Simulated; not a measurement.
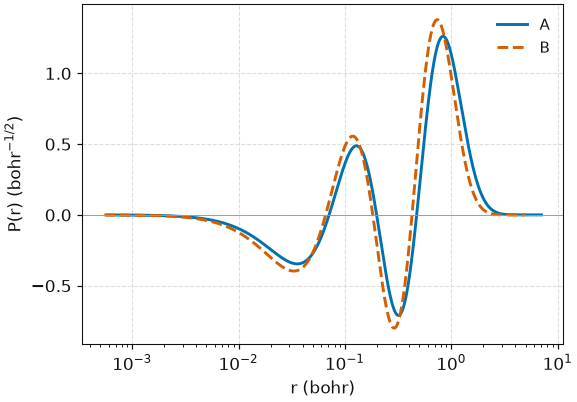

Two nuclei with the same 83 electrons, [Xe] 4f14 5d10 6s2 6p3 (high spin), were computed: Rn³⁺; U⁹⁺. All numbers are computed, not measured: non-relativistic Kohn-Sham, PBE, spin-polarised, spherical densities, point nucleus (the in-house radial solver).

The plot shows P(r) = r R(r) of the 5p down orbital in both runs.

### Which curve belongs to which run?

A is Rn³⁺ (⟨r⟩ = 0.907 bohr, eigenvalue −150.3 eV); B is U⁹⁺ (⟨r⟩ = 0.779 bohr, eigenvalue −315.1 eV). The larger nuclear charge pulls the orbital in.

Timing: of two timed runs behind this, the shorter took 0.32 s of wall time and the longer 0.34 s, on one thread (processor not recorded).
